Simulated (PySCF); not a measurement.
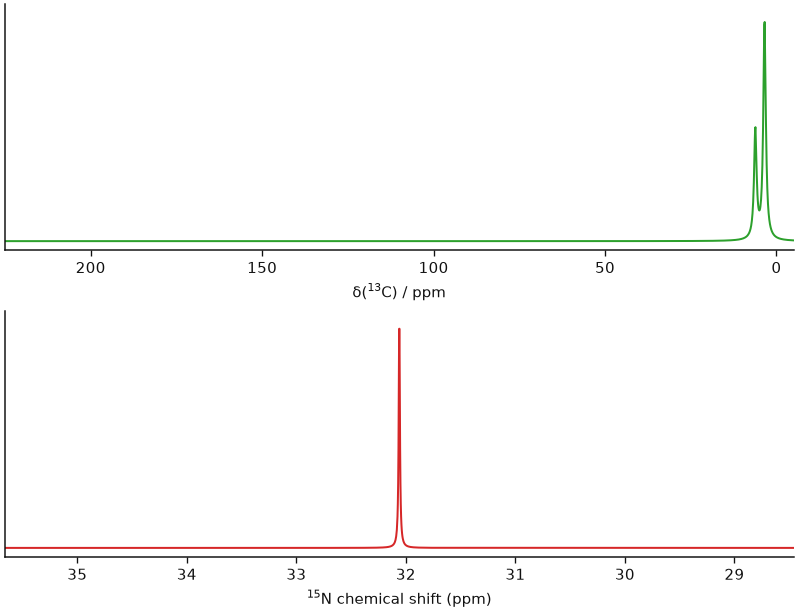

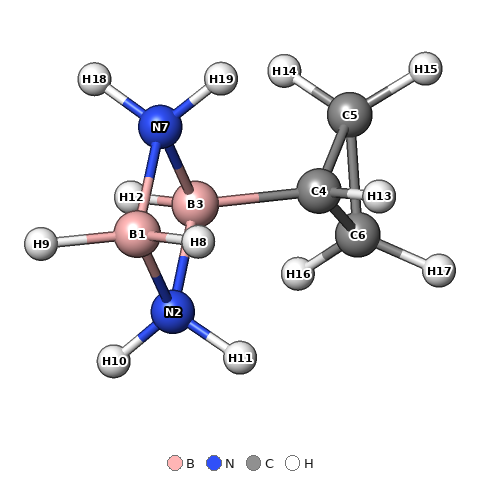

Spectrum and numbered structure of C₃H₁₂B₂N₂, SMILES [BH2-]1[NH2+][BH-](C2CC2)[NH2+]1. GIAO shifts, PBE0/pcSseg-1 (IEF-PCM acetonitrile) with PySCF, at a PBE0-D3(BJ)/def2-SVP geometry (no frequency check), against TMS for ¹³C and NH₃ for ¹⁵N computed at the same level (¹⁵N: a single molecule, while the usual scales start at liquid NH₃ or nitromethane; multiply bonded nitrogen can come out tens of ppm too deshielded). fully decoupled, line heights follow the number of nuclei, widths are arbitrary (no quadrupolar broadening); values of one conformer, averaged over methyl-type rotors and exact or near symmetry; other conformers aren't averaged in.

Which atoms give which ¹³C line?

```csv
δ (ppm),nuclei,atoms
6.2,1,C4
3.5,2,"C5, C6"
```

Where does the ¹⁵N line lie?

At 32.1 ppm (N2 and N7).

Timing: the PBE0/pcSseg-1 NMR shielding run behind this (19 atoms in its input) needed 23 s (wall time) on one thread of Arm Neoverse V2, with a peak memory of 1.1 GiB. The host was shared, so the time is rough.
